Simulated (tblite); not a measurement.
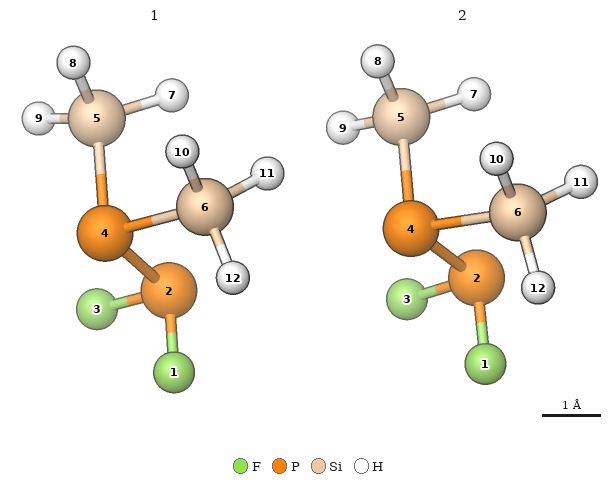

Two geometries of Si₂P₂H₆F₂, drawn at one scale. One is the start of a relaxation, the other its converged end. The picture is a ball-and-stick view, seen from a free direction.

Level of theory: tblite, GFN2-xTB geometry optimisation, gas phase. 

**Which of the two is the end point?**

Structure 2 is the relaxed one. The atom that moves furthest after the best rigid fit is P2 (0.27 Å). By element the largest moves are P 0.27 Å, F 0.19 Å, H 0.19 Å, Si 0.15 Å. Among the contacts that change: P2–P4 2.261 → 2.166 Å, F1–P2 1.564 → 1.618 Å, P4–Si5 2.199 → 2.248 Å, P2–F3 1.584 → 1.618 Å. Among the angles between lasting bonds that change: Si5–P4–Si6 95.2° → 102.7°, P2–P4–Si5 97.9° → 91.0°, P2–P4–Si6 97.5° → 91.0°. Over 40 geometry steps the energy falls by 21.4 kJ/mol. The run took 0.24 s on 1 thread of Arm Neoverse V2 (shared host).
